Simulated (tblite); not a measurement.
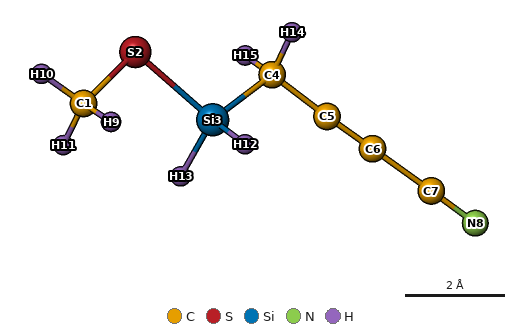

This is the input geometry for a relaxation of C5H7NSSi. The picture is a ball-and-stick view, seen at a tilt.

Method: GFN2-xTB geometry optimisation, gas phase in tblite 0.8.0.

```xyz
15

C    -3.4745    0.1219    0.8945
S    -2.4596   -0.2740   -0.5430
Si   -0.4502    0.0978    0.1815
C     0.7602   -0.2580   -1.1910
C     2.1676   -0.0426   -0.8031
C     3.3170    0.1370   -0.5252
C     4.8054    0.3698   -0.1572
N     5.9231    0.5445    0.1314
H    -3.3501    1.1693    1.1829
H    -4.5379   -0.0372    0.6427
H    -3.2374   -0.5185    1.7438
H    -0.3966    1.5206    0.6019
H    -0.2346   -0.7620    1.3734
H     0.5259    0.3537   -2.0570
H     0.6372   -1.2992   -1.4975
```

> Predict the outcome.

N8 moves most after the best rigid fit: 0.33 Å. Largest moves by element: N 0.33 Å, C 0.29 Å, H 0.15 Å, S 0.08 Å, Si 0.05 Å. Some distances before and after: C6–C7 1.551 → 1.359 Å, C4–C5 1.476 → 1.426 Å, Si3–C4 1.864 → 1.910 Å, S2–Si3 2.168 → 2.141 Å. Bond angles that change, for instance: S2–Si3–C4 108.8° → 104.5°, C1–S2–Si3 102.6° → 99.4°, Si3–C4–C5 113.4° → 110.4°. After 70 geometry steps the energy has fallen by 71.8 kJ/mol.

History of the run:

```json
{"step": "0", "E − E(0), kJ/mol": "0.00"}
{"step": "1", "E − E(0), kJ/mol": "-13.45"}
{"step": "2", "E − E(0), kJ/mol": "-49.54"}
{"step": "3", "E − E(0), kJ/mol": "-46.64"}
{"step": "4", "E − E(0), kJ/mol": "-60.44"}
{"step": "5", "E − E(0), kJ/mol": "-62.97"}
{"step": "6", "E − E(0), kJ/mol": "-65.29"}
{"step": "7", "E − E(0), kJ/mol": "-67.15"}
{"step": "8", "E − E(0), kJ/mol": "-67.79"}
{"step": "9", "E − E(0), kJ/mol": "-68.68"}
{"step": "10", "E − E(0), kJ/mol": "-69.02"}
{"step": "13", "E − E(0), kJ/mol": "-69.80"}
{"step": "16", "E − E(0), kJ/mol": "-70.47"}
{"step": "19", "E − E(0), kJ/mol": "-70.99"}
{"step": "23", "E − E(0), kJ/mol": "-71.42"}
{"step": "26", "E − E(0), kJ/mol": "-71.46"}
{"step": "29", "E − E(0), kJ/mol": "-71.51"}
{"step": "32", "E − E(0), kJ/mol": "-71.57"}
{"step": "35", "E − E(0), kJ/mol": "-71.59"}
{"step": "38", "E − E(0), kJ/mol": "-71.61"}
{"step": "42", "E − E(0), kJ/mol": "-71.63"}
{"step": "45", "E − E(0), kJ/mol": "-71.65"}
{"step": "48", "E − E(0), kJ/mol": "-71.67"}
{"step": "51", "E − E(0), kJ/mol": "-71.71"}
{"step": "54", "E − E(0), kJ/mol": "-71.73"}
{"step": "57", "E − E(0), kJ/mol": "-71.73"}
{"step": "61", "E − E(0), kJ/mol": "-71.76"}
{"step": "64", "E − E(0), kJ/mol": "-71.78"}
{"step": "67", "E − E(0), kJ/mol": "-71.79"}
{"step": "70", "E − E(0), kJ/mol": "-71.80"}
```

The structure at the end:

```xyz
15

C    -3.3678    0.1364    0.9086
S    -2.3806   -0.2798   -0.5582
Si   -0.4234    0.1163    0.2130
C     0.7515   -0.2836   -1.2386
C     2.1065   -0.0594   -0.8562
C     3.2403    0.1455   -0.4885
C     4.5237    0.3668   -0.0992
N     5.6078    0.5554    0.2355
H    -3.2083    1.1771    1.1711
H    -4.4075   -0.0254    0.6446
H    -3.0884   -0.5119    1.7326
H    -0.3281    1.5222    0.6007
H    -0.1654   -0.7558    1.3570
H     0.5079    0.3439   -2.0989
H     0.6274   -1.3246   -1.5454
```

After the run, drawn alike:

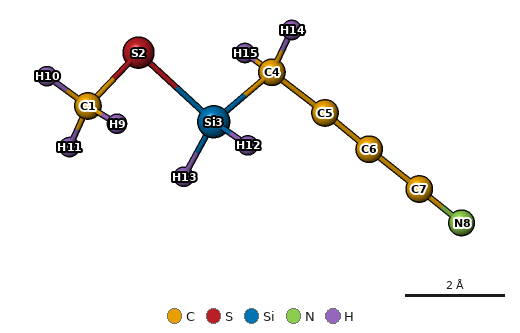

Timing: the GFN2-xTB geometry optimisation behind this (15 atoms in its input) took 0.55 s (wall time) on one thread of Arm Neoverse V1, with a peak memory of 0.18 GiB. The host was shared, so the time is rough.
